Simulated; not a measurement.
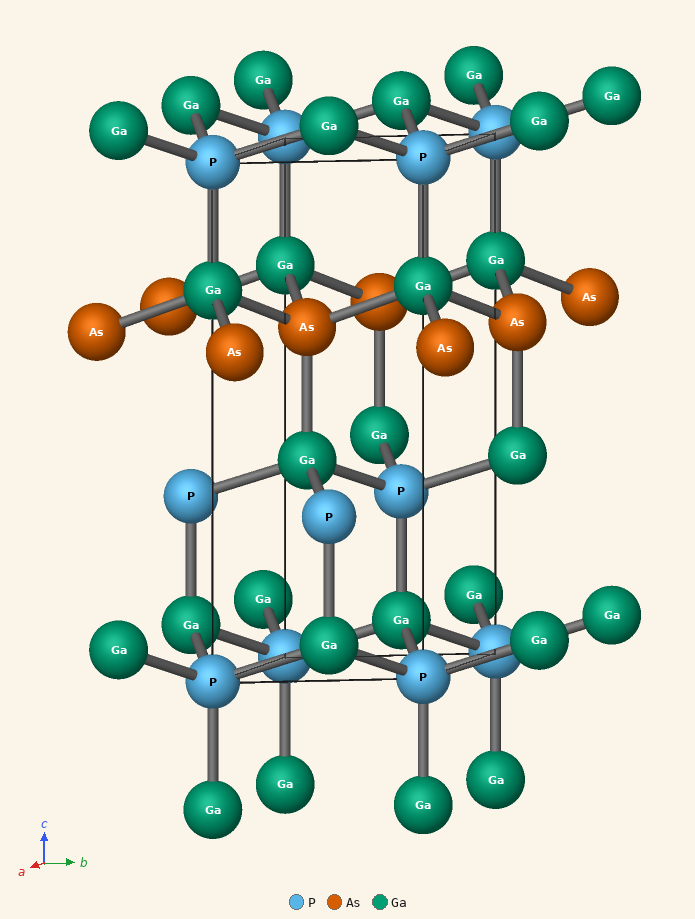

Crystal structure, ball-and-stick style, seen slightly off an axis. One conventional unit cell is framed, with atoms on its boundary repeated. Periodic images bonded to atoms of the box are shown as well.

Ga$_{3}$AsP$_{2}$, space group P3m1 (No. 156), a = 3.906 Å, b = 3.906 Å, c = 9.562 Å, α = 90.00°, β = 90.00°, γ = 120.00°. The initial geometry was a structure type filled with these elements by a generator (whether the compound takes this form wasn't checked). Earlier steps of the study may have refined or changed the cell and positions. The program was used for an electronic-structure calculation on it.

This one geometry was computed with an electronic-structure code (DFT, plane waves, PAW) at five levels of theory: r2SCAN, PBE0, PBE with spin-orbit coupling, HSE06 and PBE. It was relaxed beforehand with r2SCAN.

**Which level gives the highest pressure at this volume, and what does that say about its equilibrium volume?**

Highest: PBE with spin-orbit coupling (2.6 GPa) and PBE (2.6 GPa), which points to the largest equilibrium volume. Lowest, with the smallest volume: r2SCAN (0.0 GPa) and PBE0 (0.4 GPa). Levels within 0.5 GPa of each other can't be told apart.

**How does the band gap change with the level of theory?**

PBE with spin-orbit coupling: a gap of 1.14 eV, direct; PBE: a gap of 1.22 eV, direct; r2SCAN: a gap of 1.63 eV, indirect; HSE06: a gap of 2.06 eV, indirect; PBE0: a gap of 2.70 eV, indirect.

**Collect the results in a table.**

| level | cutoff (eV) | k-mesh of the run's cell | gap (eV) | pressure (GPa) |
| --- | --- | --- | --- | --- |
| r2SCAN | 500 | 12×12×4 | 1.63 | 0.0 |
| PBE0 | 420 | 6×6×2 | 2.70 | 0.4 |
| PBE with spin-orbit coupling | 420 | 12×12×4 | 1.14 | 2.6 |
| HSE06 | 420 | 6×6×2 | 2.06 | 0.6 |
| PBE | 420 | 12×12×4 | 1.22 | 2.6 |

Gaps are taken on the k-mesh, the band path or extra points of each run.

Cost: 5 timed runs behind this (inputs of 6 atoms) took 7.9 to 70 s of wall time each (median 37 s), on 4 threads of Intel Xeon 6975P-C (Granite Rapids). Among them: PBE band structure, 7.9 s; r2SCAN single point, 13 s; PBE0 single point, 65 s; HSE06 single point, 70 s. Launch command: `dft run input.yaml --threads 4 --pin off --max-ram 6451MiB --backend cpu --events-out ev --progress --plain --runs-dir out`. The times give a sense of scale, and aren't a controlled comparison. The hosts were shared, so the times are rough. The program was a development build.
